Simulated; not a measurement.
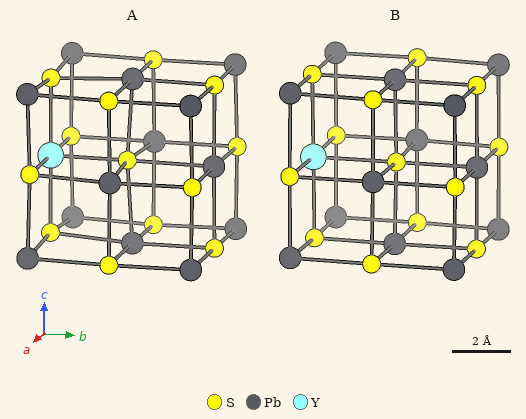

Two geometries of a defect cell of composition S$_{32}$Pb$_{30}$Y$_{2}$, drawn at one scale. One is the start of a relaxation, the other its converged end. A ball-and-stick model of the atoms within 5.8 Å of the atom that moves most (axes of the cell of the calculation (origin shifted)), seen slightly off an axis.

Level of theory: DFT, PBEsol, PAW, plane waves. (plane-wave cutoff 420 eV; k-point mesh 1 × 1 × 1; mesh shifted by (0.25, 0.25, 0.25); no spin polarisation; atoms relaxed in a fixed cell; force threshold 0.03 eV/Å; at most 80 steps)

Which one is relaxed?

Structure A is the relaxed one. Over 6 accepted moves (7 points after the start) the energy falls by 1.444 eV per cell of the calculation. The largest force component goes from 1.2 to 0.024 eV/Å. The line search rejected the trial step at point 5 of the run. An S atom moves most: 0.22 Å roughly along [0 −3 1]. Largest moves by element: S 0.22 Å, Pb 0.06 Å, Y 0.06 Å. The cell doesn't change. Near-neighbour distances that change, for instance: S–Y 2.990 → 2.768 Å, Pb–S 2.907 → 3.118 Å, S–Y 2.950 → 2.767 Å, S–Y 2.964 → 2.781 Å. Bond angles that change, for instance: Pb–S–Pb 91.7° → 86.6°, Pb–S–Pb 91.5° → 86.4°, Pb–S–Y 89.1° → 93.7°. The run took 13 s on 1 × NVIDIA GB300 Max-Q with 8 threads of Arm Neoverse-V2, peak memory 2.1 GiB.
